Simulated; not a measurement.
# Heat capacity of Ge from its phonons

A single layer of Ge with a hexagonal cell, 0.6 Å from its lowest to its highest nuclei, a = 3.951 Å in the plane. The phonons behind the curve were computed with LDA from force constants that density-functional perturbation theory gave on 3 × 3 × 1 wavevectors.

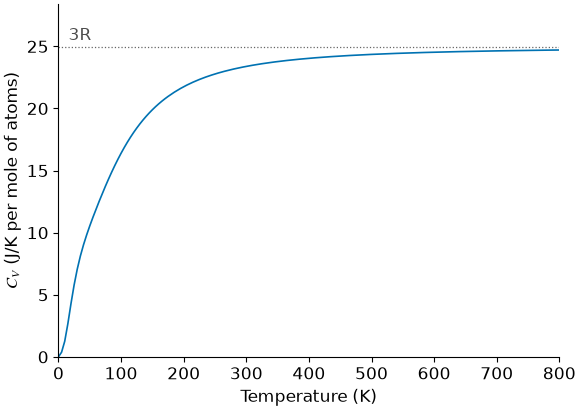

At 300 K the heat capacity is 23.4 J/K per mole of atoms, 94 % of the classical 3R = 24.9. Half of 3R is reached at 65 K and 90 % at 231 K. The highest phonon frequency is 302 cm⁻¹, which corresponds to 434 K: far below that temperature the stiffest modes are hardly excited. All of this is harmonic, at constant volume.

The run (DFPT phonons, LDA, Ge, 2 atoms, k-mesh 12×12×1, cutoff 420 eV, q-mesh 3×3×1) took 86 s on 8 threads of Arm Neoverse V1, shared host.
